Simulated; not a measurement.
**C₃H₄ClFOSi: density, localisation and related maps**

```xyz
11

C    -1.6704    0.4428   -0.5396
C    -0.4459    0.1238   -0.1054
C     0.0278   -0.7969    1.0236
O     1.4921   -0.6797    0.8732
Si    1.3625    0.3960   -0.4111
F     2.0060    1.8462   -0.1177
Cl    2.2230   -0.2510   -2.1676
H    -2.5789    0.0405   -0.0741
H    -1.8170    1.1245   -1.3833
H    -0.2637   -0.4513    2.0316
H    -0.2702   -1.8520    0.8911
```

Level of theory: RKS PBE-D4/6-31G*.

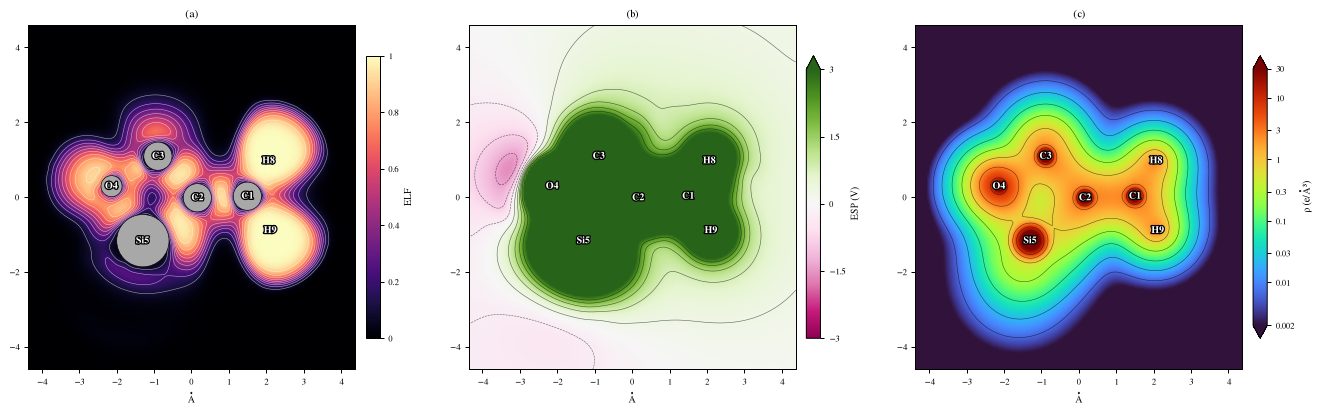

Figure 1. (a) electron localisation function; (b) molecular electrostatic potential; (c) total electron density on the plane of atoms C1, C2 and C3. Grey discs cover the atomic cores in the ELF map.

Interpret the plot.

Answer.
- The plane passes through C, O, Si and H nuclei.
- C–C (1.34 Å): ρ at the midpoint is about 2.3 e/Å³; the ELF peaks at about 0.95 between the atoms; a multiple bond.
- C–O (1.48 Å): ρ at the midpoint is about 1.7 e/Å³, with its minimum of 1.6 e/Å³ about 0.6 Å from C; the ELF peaks at about 0.90 between the atoms: a shared but strongly polarised pair.
- Si–O (1.68 Å): ρ at the midpoint is about 1.1 e/Å³; the ELF peaks at about 0.85 between the atoms; a polar covalent bond.
- C–Si (1.85 Å): ρ is about 0.96 e/Å³ halfway; the ELF peaks at about 0.95 between the atoms, as expected for a shared electron pair.
- C–H (1.09 Å): ρ is about 1.9 e/Å³ halfway; the ELF climbs to about 1 towards the hydrogen, as it does in any bond to H: a covalent bond by its length.
- The ELF also peaks beside O4, away from the bonds: lone-pair regions.
- In this plane, outside the dense part of the molecule, the potential is most negative (−1.6 V) near O4.

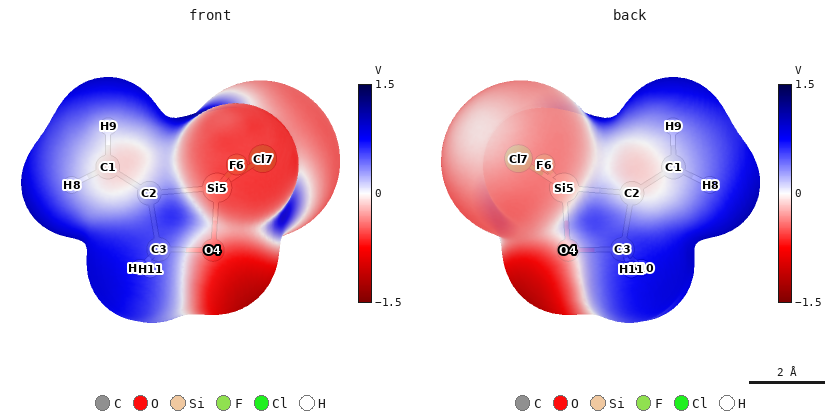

Figure 2. The molecular electrostatic potential painted on the density surface at 0.001 e/bohr³, seen from the front and from behind; the colour scale runs from red (negative) to blue (positive).

Describe the electrostatic potential map.

Answer. The most negative region (about −1.1 V, or −25 kcal/mol for a unit charge) lies over O4, the most positive (about +1.0 V, or +23 kcal/mol for a unit charge) over Si5 and H8. O4 is a likely acceptor of a hydrogen bond.

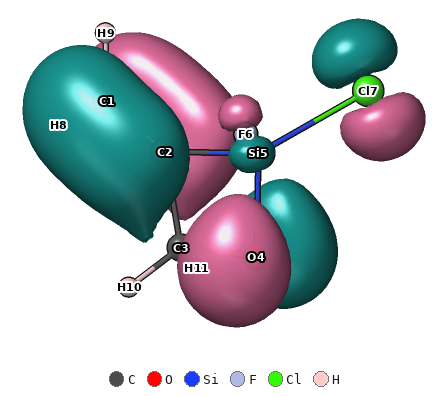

Figure 3. The HOMO−1 at ±0.08 Å⁻³ᐟ² (teal and pink are the two phases), seen at a tilt.

What is the character of this orbital?

Answer. By Hirshfeld shares it lies mainly on O4 (about 35 %), C1 (about 25 %) and C2 (about 25 %). Its energy is −7.18 eV.

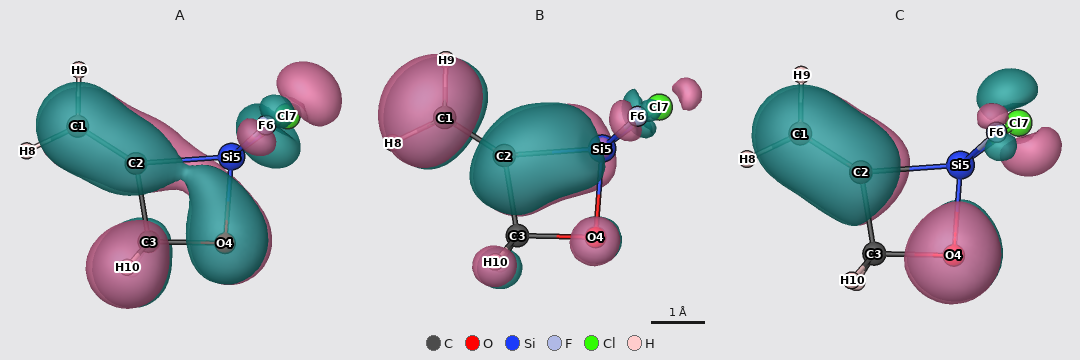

Figure 4. Three frontier orbitals at ±0.1 Å⁻³ᐟ² (teal and pink are the two phases), in no order.

Which picture is the HOMO−1, the HOMO and the LUMO?

Answer. C is the HOMO−1 (−7.18 eV). By Hirshfeld shares it lies mainly on O4 (about 35 %), C1 (about 25 %) and C2 (about 25 %). A is the HOMO (−6.84 eV). It lies mainly on O4 (about 30 %), C1 (about 15 %), C2 (about 15 %), C3 (about 10 %), Cl7 (about 10 %) and H10 (about 5 %). B is the LUMO (−1.97 eV). Its weight (Hirshfeld) is mainly on C1 (about 35 %), C2 (about 25 %) and Si5 (about 10 %); π-antibonding (π*) across C1–C2.

What is the HOMO–LUMO gap?

Answer. 4.87 eV between the orbital energies.

Cost: the PBE-D4/6-31G* relaxation behind this (11 atoms in its input) took 35 s of wall time on 2 threads of Arm Neoverse V1, with a peak memory of 0.19 GiB. Launch command: `dft run input.yaml --threads 2 --pin off --max-ram 3072MiB --backend cpu --events-out ev --progress --plain --runs-dir out`. The host was shared, so the time is rough. The program was a development build.
